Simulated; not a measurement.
**From PBE to G0W0: InTe (GaSe-type monolayer)**

How far does one-shot GW move the PBE gap of InTe (GaSe-type monolayer)?

Method: PBE, then G0W0 on it, plane waves, PAW.

## 1. The starting structure

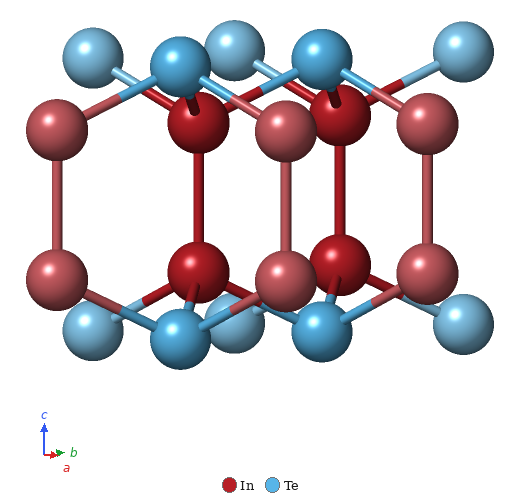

The cell as given, from the side, with the c axis up (indium red, tellurium blue). 1×2×1 cells are drawn. Some periodic images of atoms are drawn too.

The cell holds 4 atoms: 2 In and 2 Te. Cell: a = 4.378 Å, b = 4.378 Å, c = 37.500 Å, α = 90.0°, β = 90.0°, γ = 120.0°. Vacuum lies along c.

The start is a generated structure, not a measured one. Spin-orbit coupling is left out unless a step names it. The Coulomb interaction is cut off across the vacuum.

## 2. Relaxing the structure

The structure is relaxed first.

This step: DFT, PBE, plane waves, PAW; PAW set soft_1.

input.yaml

```yaml
crystal:
  lattice:
    - [4.378496, 0.0, 0.0]
    - [-2.189248, 3.7918887664, 0.0]
    - [0.0, 0.0, 37.5]
  atoms:
    - { symbol: In, position: [0.3333333333, 0.6666666667, 0.5378666666] }
    - { symbol: In, position: [0.3333333333, 0.6666666667, 0.4621333334] }
    - { symbol: Te, position: [0.6666666667, 0.3333333333, 0.5689041067] }
    - { symbol: Te, position: [0.6666666667, 0.3333333333, 0.4310958933] }
  periodic: [true, true, false]
kpoints:
  mp_grid: { grid: [6, 6, 1] }
hamiltonian:
  xc: pbe
  pseudopotentials: { kind: paw, paw: { folder: soft_1 } }
scf:
  occupations: { method: fermi_dirac, width: 0.02 }
relax:
  f_tol: 0.01
  max_steps: 100
  cell: {}
```

On the command line:

```
$ dft run input.yaml --threads 3 --pin off --max-ram 92160MiB --backend cuda --events-out ev --progress --plain --runs-dir out --devices 1 --max-vram 13GiB
```

Numbers of over 12 decimals in the logs are rounded to 6 here.

Log:

```text
GPUs: using 1 of 1 available (devices: 1).
Engine: dft, x86_64-unknown-linux-gnu
Pseudopotentials: kind: paw
Pseudopotential: In, paw, valence charge 13, recommended cutoff 420 eV (normal), soft_1/In.paw
Pseudopotential: Te, paw, valence charge 16, recommended cutoff 420 eV (normal), soft_1/Te.paw
Functional definition: PBE
  parameter kappa = 0.804
  parameter beta = 0.066725
  exchange = pbe_x(kappa = kappa, mu = beta*pi^2/3)
  correlation = pbe_c(beta = beta)
device memory: the entry about to start is reckoned to put 4.6 GiB on a device that reports 55.1 GiB free (of which the cap on the GPU budget leaves the run 13.0 GiB)
GPU FFT provider: cuFFT
GPU libraries: cuBLAS 13.8.2, cuFFT 12.4.0, cuSOLVER 12.3.4
Crystal: 4 atoms, lattice volume = 622.604 Å³
Basis set: ecut = 420 eV, 12251 PW (Γ), exchange–correlation on 60×60×512 points (8 copies of the dense FFT grid, shifted against one another)
Bands: 35, of which v1, the nominal top of the filled ones, is band 29 counted from 1 (28 counted from 0)
Symmetry: 12 space group operations
Space group: P-6m2 (ITA 187), of the structure as read, at distance tolerance 8.5e-5 Å
k-points: 7 of 36 (time reversal used)
Non-local potential: In, projectors of the file, l = 0: 2, l = 1: 2, l = 2: 2, l = 3: 1
Non-local potential: Te, projectors of the file, l = 0: 2, l = 1: 2, l = 2: 2, l = 3: 1
PAW form: soft (Blöchl's): semilocal exchange-correlation on the pseudo side does not see the compensation charge
PAW one-centre angular grid: In, 590 points (default); XC on 64 Gauss nodes
PAW one-centre angular grid: Te, 590 points (default); XC on 64 Gauss nodes
Initial density: superposition of atomic densities (neutral atoms: chi_scale 0, normalization atom)
Initial wavefunctions: pseudopotential atomic-orbital guess
GPU buffer pool allocated for 230400 grid points (all kernels)
GPU transforms: local potential and band sums: pruned to the plane-wave sphere, on 30×30×250
Functional: x = pbe(κ = 0.804, μ = 0.219515), c = pbe(β = 0.066725)
iter 1 solved again at ethr=1.54e-3 eV; its pass at ethr=3.10e-3 eV (dr2=8.93e-1 eV) is discarded
SCF iter   1: F=—  HF=-25157.212285 eV  |F-HF|=—  |Δ(HF+E_count)|=         —  Δρ=1.02e-2  dr2=8.95e-1  ethr=1.54e-3  ⟨swp⟩=1.0  Hψ=1864  notcnv=0
preconditioner: auto → Resta (q_TF=auto, 1.837 Å⁻¹)  ε∞=1.5  [insulator: Δε(μ)=0.928 eV  Ē_g=13.083 eV  σ=0.020 eV  W_gap=1.00  n_scr=74 (ndim 8)  ℏωp=9.2 eV  f_vac=0.749  D(μ)=0.00/eV (n_scr^D=0)  ε∞_Penn≈1.5  vacuum switching on, ρ_ref=1.2e-2 e/Å³]
SCF iter   2: F=—  HF=-25157.043831 eV  |F-HF|=—  |Δ(HF+E_count)|=   1.68e-1  Δρ=5.37e-3  dr2=1.55e-1  ethr=1.54e-3  ⟨swp⟩=3.9  Hψ=481  notcnv=0
SCF iter   3: F=—  HF=-25157.051257 eV  |F-HF|=—  |Δ(HF+E_count)|=   7.43e-3  Δρ=2.18e-3  dr2=8.97e-2  ethr=2.67e-4  ⟨swp⟩=4.6  Hψ=613  notcnv=0  defer=4
SCF iter   4: F=—  HF=-25157.039776 eV  |F-HF|=—  |Δ(HF+E_count)|=   1.15e-2  Δρ=7.26e-4  dr2=1.12e-2  ethr=1.55e-4  ⟨swp⟩=4.7  Hψ=505  notcnv=0  defer=7
SCF iter   5: F=—  HF=-25157.038605 eV  |F-HF|=—  |Δ(HF+E_count)|=   1.17e-3  Δρ=2.32e-4  dr2=2.10e-4  ethr=1.93e-5  ⟨swp⟩=3.9  Hψ=484  notcnv=0  defer=7
SCF iter   6: F=—  HF=-25157.038600 eV  |F-HF|=—  |Δ(HF+E_count)|=   5.03e-6  Δρ=7.56e-5  dr2=2.86e-5  ethr=3.62e-7  ⟨swp⟩=3.1  Hψ=521  notcnv=0  defer=7
SCF iter   7: F=—  HF=-25157.038827 eV  |F-HF|=—  |Δ(HF+E_count)|=   2.27e-4  Δρ=2.43e-5  dr2=2.86e-6  ethr=4.93e-8  ⟨swp⟩=2.7  Hψ=513  notcnv=0  defer=7
SCF iter   8: F=—  HF=-25157.038828 eV  |F-HF|=—  |Δ(HF+E_count)|=   9.64e-7  Δρ=7.36e-6  dr2=2.44e-7  ethr=4.92e-9  ⟨swp⟩=2.9  Hψ=477  notcnv=0  defer=7
SCF iter   9: F=-25157.038828 eV  HF=-25157.038828 eV  |F-HF|=1.19e-8  |Δ(HF+E_count)|=   2.40e-8  Δρ=2.10e-6  dr2=2.37e-8  ethr=1.72e-10  ⟨swp⟩=6.9  Hψ=1112  notcnv=0
SCF 1 converged in 9 iterations: F = -25157.038828 eV  dr2 = 2.37e-8
  greatest PAW one-centre occupation: 0.998 electrons in one spin orbital (limit 2), on the Te atom at site 3 (counted from 0), in its partial waves of l = 2
relax step   1: F+E_penalty+E_count = -25157.03882833 eV  Δ(F+E_penalty+E_count) = +0.000e0 eV  max|allowed force component| = 1.136e0 eV/Å  Δτ_max = 0.0000 Å  P = +3.300 N/m  Ω = 622.604 Å³  fix = [c, alpha, beta]  reactions: c +0.000 N/m  (9 SCF iters, dr2 threshold 1.00e-7 eV, accepted)
[...]
relax step   2: F+E_penalty+E_count = -25157.17178161 eV  Δ(F+E_penalty+E_count) = -1.330e-1 eV  max|allowed force component| = 1.463e0 eV/Å  Δτ_max = 0.1947 Å  P = -1.104 N/m  Ω = 629.022 Å³  energy of the carried Pulay correction = -2.065e-4 eV  fix = [c, alpha, beta]  reactions: c -0.000 N/m  (7 SCF iters, dr2 threshold 4.00e-7 eV, accepted)
[...]
relax step   3: F+E_penalty+E_count = -25157.28972559 eV  Δ(F+E_penalty+E_count) = -1.179e-1 eV  max|allowed force component| = 3.119e-2 eV/Å  Δτ_max = 0.0927 Å  P = -0.099 N/m  Ω = 626.801 Å³  energy of the carried Pulay correction = -1.354e-4 eV  fix = [c, alpha, beta]  reactions: c -0.000 N/m  (6 SCF iters, dr2 threshold 4.00e-7 eV, accepted)
[...]
relax step   4: F+E_penalty+E_count = -25157.29004207 eV  Δ(F+E_penalty+E_count) = -3.165e-4 eV  max|allowed force component| = 1.208e-2 eV/Å  Δτ_max = 0.0042 Å  P = -0.048 N/m  Ω = 626.072 Å³  energy of the carried Pulay correction = -1.120e-4 eV  fix = [c, alpha, beta]  reactions: c -0.000 N/m  (5 SCF iters, dr2 threshold 6.08e-8 eV, accepted)
[...]
relax step   5: F+E_penalty+E_count = -25157.29013159 eV  Δ(F+E_penalty+E_count) = -8.952e-5 eV  max|allowed force component| = 2.402e-3 eV/Å  Δτ_max = 0.0018 Å  P = -0.013 N/m  Ω = 625.203 Å³  energy of the carried Pulay correction = -8.404e-5 eV  fix = [c, alpha, beta]  reactions: c -0.000 N/m  (5 SCF iters, dr2 threshold 9.13e-9 eV, accepted)
[...]
relax step   6: F+E_penalty+E_count = -25157.29020833 eV  Δ(F+E_penalty+E_count) = -7.673e-5 eV  max|allowed force component| = 2.384e-3 eV/Å  Δτ_max = 0.0000 Å  P = -0.013 N/m  Ω = 625.203 Å³  fix = [c, alpha, beta]  reactions: c -0.000 N/m  stress off target by 1.34e-2 N/m on what of the cell is left free  SCF on the basis re-selected at this cell (its energy is not comparable with the rows above)  (7 SCF iters)
basis re-selected at this cell: Δ(F+E_penalty+E_count) = -7.673e-5 eV, ΔP = -0.001 N/m vs the last step (what re-selecting the basis moved, of the pressure what is left beyond the Pulay correction that the steps carried, after the strain that the cell walked since its last selection, with what the two solves' SCF thresholds leave and, on support functions, any second-order correction that the steps lacked; it is no m [...]
SCF converged after 7 iterations
Free energy (F): -25157.290208 eV
Harris-Foulkes:  -25157.290208 eV  (|F-HF|=8.01e-9)
Internal energy: -25157.290208 eV  (E = F + TS)
E sigma→0 (E₀):  -25157.290208 eV
Fermi energy:    -4.737097 eV
--- Per-component energies (eV) ---
  E_band       = -1385.552951
  E_kinetic    = 778.200841
  E_local      = -128487.162371  (includes V_loc(G=0)·N_el)
  E_nonlocal   = 786.186094
  E_hartree    = 63632.440298
  E_xc         = -528.672742
  E_vxc        = -379.593705  (∫ρ·V_xc dr)
  E_paw        = -17761.914404  (= ΣΔE_a)
  E_vpaw       = -1348.064984  (= ΣTr[D̂ρ^β])
  E_aug_tail   = 0.000497  (compensation charges beyond the density's cutoff)
  E_ewald      = 56423.631578
  E_smearing   = -0.000000  (= −TS)
  E_closure    = -0.000000  (closes the sum)
  Σ components = -25157.290208   (vs F -25157.290208, Δ=0.00e0)
--- Forces (eV/Å), atoms counted from 1 ---
  atom   1  In     0.00000000    -0.00000000     0.00238407
  atom   2  In     0.00000000    -0.00000000    -0.00238407
  atom   3  Te    -0.00000000     0.00000000     0.00000433
  atom   4  Te    -0.00000000     0.00000000    -0.00000433
  max |Σ_I F_I| component: 8.10e-17 eV/Å
--- 2D stress c σ (N/m, compression-positive) ---
       -0.013399       0.000000      -0.000000
        0.000000      -0.013399      -0.000000
       -0.000000      -0.000000      -0.000000
  P = ½ c Tr σ = -0.0134 N/m
--- Band table (eV; the first three rows and the last of 7) ---
  k-point 0: bands = [... 25 lower, -5.8436, -5.7345, -5.7345, -5.4569, -4.0775, -3.1982, -1.6681 (-1.6681°), -1.6681 (-1.6681°), ... 2 higher]
  k-point 1: bands = [... 25 lower, -6.7291, -6.1620, -6.0152, -5.4335, -3.2798, -2.7545, -1.7344, -1.3534 (-1.3534°), ... 2 higher]
  k-point 2: bands = [... 25 lower, -6.9599, -6.6648, -6.4718, -5.9039, -3.5349, -3.2812, -1.4542, -1.3724, ... 2 higher]
  k-point 6: bands = [... 25 lower, -7.9627, -7.0149, -6.7006, -6.5221, -3.1262, -3.0667, -1.5542, -0.9351, ... 2 higher]
  ° read free of the cell's end (the report's vacuum.weakly_bound_levels)
--- Relaxed structure (5 steps of the walk, 5 accepted, 1 SCFs on fresh bases) ---
  F+E_penalty+E_count = -25157.29020833 eV   max|allowed force component| = 2.384e-3 eV/Å   (the final SCF, on the basis selected at the relaxed cell)
  cell:  # Å, volume = 625.2027 Å³
    - [4.387625, 0, 0]
    - [-2.193812, 3.799795, 0]
    - [0, 0, 37.5]
  atoms:
    - { symbol: In, position: [0.333333, 0.666667, 0.537628] }
    - { symbol: In, position: [0.333333, 0.666667, 0.462372] }
    - { symbol: Te, position: [0.666667, 0.333333, 0.574442] }
    - { symbol: Te, position: [0.666667, 0.333333, 0.425558] }
```

Wall time 14 s (1 × NVIDIA H100 80GB HBM3 (shared by 6 runs) with 3 threads of AMD EPYC 7R13 (Zen 3), shared host); peak memory 1.1 GiB; 13 s of CPU time.

Relaxation path:

| step | energy less that of the first step (eV) | largest force component (eV/Å) | volume (Å³) |
| --- | --- | --- | --- |
| 1 | 0.0000 | 1.1362 | 622.60 |
| 2 | -0.1330 | 1.4627 | 629.02 |
| 3 | -0.2509 | 0.0312 | 626.80 |
| 4 | -0.2512 | 0.0121 | 626.07 |
| 5 | -0.2513 | 0.0024 | 625.20 |
| 6* | -0.2514 | 0.0024 | 625.20 |

Relaxation steps marked * repeat the geometry before them on a plane-wave basis chosen anew for their cell, so energy and pressure can jump there.

The run keeps the 12 symmetry operations that it works with, so distortions that break them were not tested.

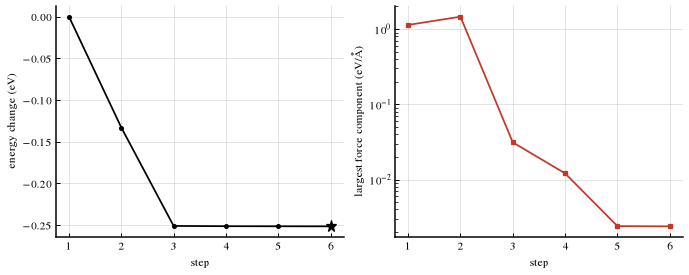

Energy and largest force along the relaxation. Stars mark steps on a basis chosen anew.

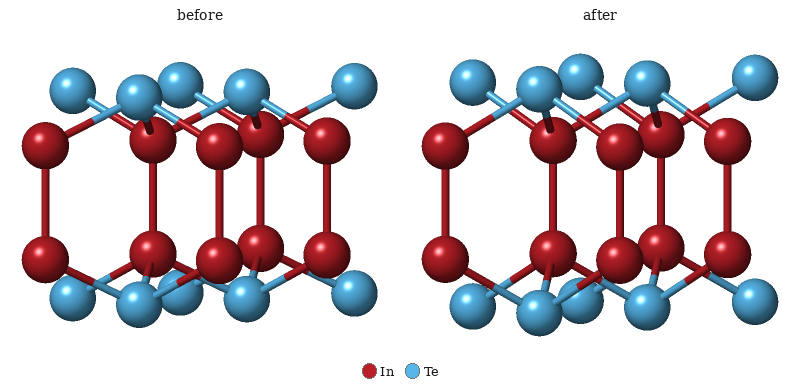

Before and after, at one scale.

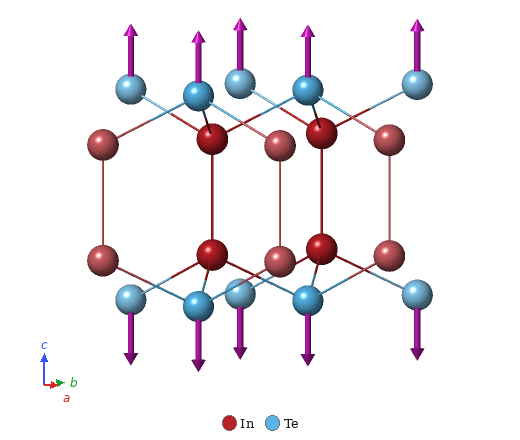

Displacements in the relaxation, exaggerated, measured against the changing cell; the longest in the cell stands for 0.21 Å. 1×2×1 cells are drawn. Some periodic images of atoms are drawn too.

```csv
cell as run,before,after,change
a (Å),4.378,4.388,+0.2 %
b (Å),4.378,4.388,+0.2 %
```

The atoms that moved most (Å, along periodic axes as changes of fractional coordinates times the final cell, across vacuum about the mean position):

```csv
atom,dx,dy,dz,length
Te3,0.000,0.000,0.208,0.208
Te4,0.000,0.000,-0.208,0.208
In1,0.000,0.000,-0.009,0.009
In2,0.000,0.000,0.009,0.009
```

Final coordinates:

```xyz
4
Lattice="4.3876 0.0000 0.0000 -2.1938 3.7998 0.0000 0.0000 0.0000 37.5000" Properties=species:S:1:pos:R:3
In    0.0000    2.5332   20.1611
In    0.0000    2.5332   17.3389
Te    2.1938    1.2666   21.5416
Te    2.1938    1.2666   15.9584
```

The program's warnings for this run: band table not solved further.

## 3. Bands along the symmetry lines

Levels along a band path and on the mesh show where this functional puts the band edges.

The cell differs from the one that the last finished run ended in (c 37.500 → 34.400 Å).

input.yaml

```yaml
crystal:
  lattice:
    - [4.387624837, 0.0, 0.0]
    - [-2.1938124185, 3.7997945711, 0.0]
    - [0.0, 0.0, 34.4]
  atoms:
    - { symbol: In, position: [0.3333333333, 0.6666666667, 0.541019175] }
    - { symbol: In, position: [0.3333333333, 0.6666666667, 0.458980825] }
    - { symbol: Te, position: [0.6666666667, 0.3333333333, 0.5811509053] }
    - { symbol: Te, position: [0.6666666667, 0.3333333333, 0.4188490947] }
  periodic: [true, true, false]
kpoints:
  mp_grid: { grid: [6, 6, 1] }
  band_path:
    path:
      - [0, 0, 0]
      - [0.5, 0, 0]
      - [0.3333333333333, 0.3333333333333, 0]
      - [0, 0, 0]
    npoints: 10
hamiltonian:
  xc: pbe
  pseudopotentials: { kind: paw, paw: { folder: soft_1 } }
scf:
  occupations: { method: fermi_dirac, width: 0.02 }
  n_extra_bands: 5
output:
  eigenvalues: true
  forces: true
  stress: true
  write_density: true
  write_potential: true
  elf: true
  volumetric_format: npy
```

Log:

```text
[...]
GPUs: using 1 of 1 available (devices: 1).
[...]
GPU FFT provider: cuFFT
GPU libraries: cuBLAS 13.8.2, cuFFT 12.4.0, cuSOLVER 12.3.4
Crystal: 4 atoms, lattice volume = 573.519 Å³
Basis set: ecut = 420 eV, 11293 PW (Γ), exchange–correlation on 60×60×480 points (8 copies of the dense FFT grid, shifted against one another)
Bands: 34, of which v1, the nominal top of the filled ones, is band 29 counted from 1 (28 counted from 0)
Symmetry: 12 space group operations
[...]
k-points: 7 of 36 (time reversal used)
[...]
GPU buffer pool allocated for 216000 grid points (all kernels)
[...]
SCF iter   9: F=-25157.290221 eV  HF=-25157.290221 eV  |F-HF|=4.52e-9  |Δ(HF+E_count)|=   1.52e-7  Δρ=1.24e-6  dr2=9.43e-9  ethr=1.72e-10  ⟨swp⟩=23.3  Hψ=2468  notcnv=0
SCF 1 converged in 9 iterations: F = -25157.290221 eV  dr2 = 9.43e-9
[...]
NSCF: frozen V_eff on 31 k-points
SCF converged after 9 iterations
Free energy (F): -25157.290221 eV
[...]
Internal energy: -25157.290221 eV  (E = F + TS)
E sigma→0 (E₀):  -25157.290221 eV
Fermi energy:    -4.737076 eV
[...]
--- Forces (eV/Å), atoms counted from 1 ---
  atom   1  In     0.00000000    -0.00000000     0.00239065
  atom   2  In     0.00000000    -0.00000000    -0.00239065
  atom   3  Te    -0.00000000     0.00000000    -0.00000997
  atom   4  Te    -0.00000000     0.00000000     0.00000997
  max |Σ_I F_I| component: 8.79e-17 eV/Å
--- 2D stress c σ (N/m, compression-positive) ---
       -0.013286       0.000000       0.000000
       -0.000000      -0.013286      -0.000000
        0.000000       0.000000       0.000000
  P = ½ c Tr σ = -0.0133 N/m
--- Band table (eV; the first three rows and the last of 7) ---
  k-point 0: bands = [... 25 lower, -5.8435, -5.7345, -5.7345, -5.4569, -4.0775, -3.1982, -1.6681, -1.6681, ... 1 higher]
  k-point 1: bands = [... 25 lower, -6.7291, -6.1620, -6.0152, -5.4335, -3.2797, -2.7545, -1.7344, -1.3534, ... 1 higher]
  k-point 2: bands = [... 25 lower, -6.9599, -6.6647, -6.4717, -5.9039, -3.5349, -3.2812, -1.4542, -1.3724, ... 1 higher]
  k-point 6: bands = [... 25 lower, -7.9626, -7.0149, -6.7006, -6.5221, -3.1262, -3.0667, -1.5542, -0.9350, ... 1 higher]
```

It took 13 s on 1 × NVIDIA H100 80GB HBM3 (shared by 6 runs) with 3 threads; peak memory 1.1 GiB; 7.7 s of CPU time.

In the SCF lines HF is the Harris–Foulkes energy and dr2 the Hartree energy of the density residual, in eV; the loop may stop once dr2 is under the threshold and the program's other checks hold. Hψ counts applications of the Hamiltonian.

This step gave:

```
filled bands                    : 29
gap                             : 1.325 eV
valence top at                  : k = (0.067, 0.067, 0.000)
conduction bottom at            : Γ
least direct gap                : 1.379 eV
cell height                     : 34.4 Å
thickness between outer atoms   : 5.583 Å
ionisation potential (top face) : 5.403 eV
electron affinity (top face)    : 4.077 eV
```

Over mesh and path the gap is 1.325 eV, from k = (0.067, 0.067, 0.000) to k = Γ. The least direct gap found is 1.379 eV, at k = Γ. On the 6×6×1 mesh alone the same run gives 1.356 eV, so that mesh misses an edge of PBE: 1.356 − 1.325 = +0.031 eV.

Electronic bands along the path, in eV, zero at the top of the highest nominally filled band:

| point | band 26 | band 27 | band 28 | band 29 | band 30 | band 31 | band 32 | band 33 |
| --- | --- | --- | --- | --- | --- | --- | --- | --- |
| Γ | -0.44 | -0.33 | -0.33 | -0.05 | 1.33 | 2.20 | 3.73 | 3.73 |
| M | -1.47 | -1.38 | -1.26 | -1.04 | 1.51 | 2.09 | 3.68 | 3.70 |
| K | -2.56 | -1.61 | -1.30 | -1.12 | 2.28 | 2.34 | 3.85 | 4.47 |
| Γ | -0.44 | -0.33 | -0.33 | -0.05 | 1.33 | 2.20 | 3.73 | 3.73 |

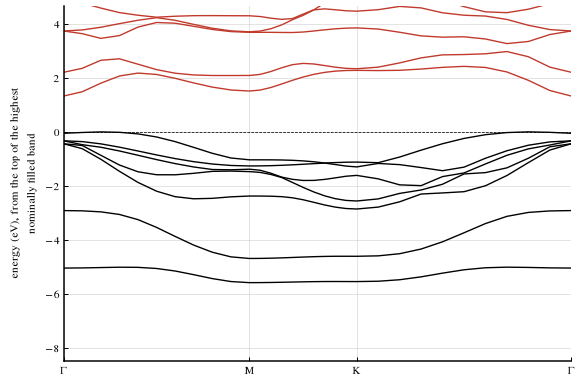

Electronic bands along the path; lines of filled and empty bands in two colours.

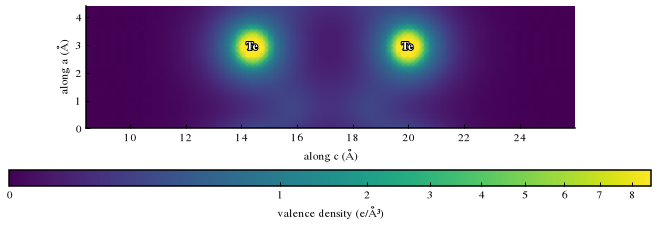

Valence density in the ca plane at fractional y = 0.333, with atoms of Te within 0.2 Å of it. It is the smooth field of the valence electrons, not physical close to the nuclei. The colour scale is stretched toward low values. The far vacuum is left out of the map.

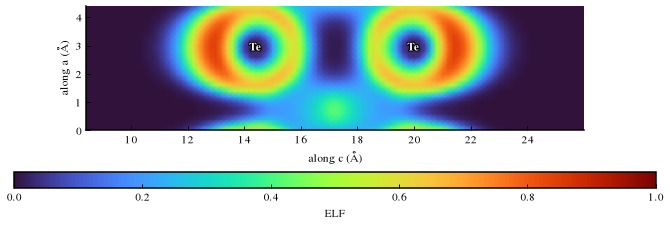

ELF in the ca plane at fractional y = 0.333, with atoms of Te within 0.2 Å of it. It is the smooth field of the valence electrons, not physical close to the nuclei. The far vacuum is left out of the map.

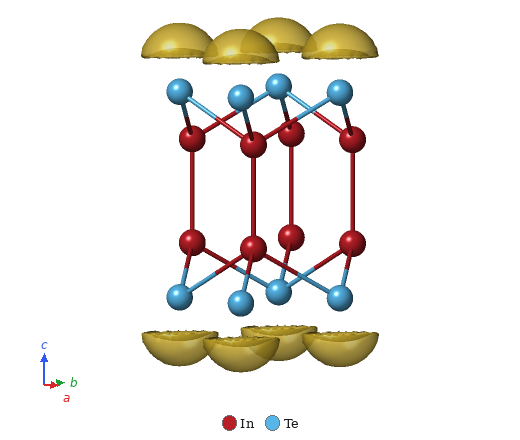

Surface of ELF = 0.76. 2×2×1 cells are drawn.

(Continued in part 2 of 2.)

[Paths, hosts, dates, memory and timing lines, banners, echoed tables and standing remarks are left out of the program output.]

[Logs are printed without paths, hosts, clocks, repeated set-up lines and the standing remarks that a program may print on its own settings, such as how far it seeks lower states.]

[Runs of the session that timed out or met a known fault of the program may be left out.]

[Cells called generated may have been cut or substituted from an entry of the Crystallography Open Database or the Materials Project.]

[Hosts, paths, dates, database ids (printed as entryN), source tags and the programs' standing remarks are cut or masked in the printed files.]
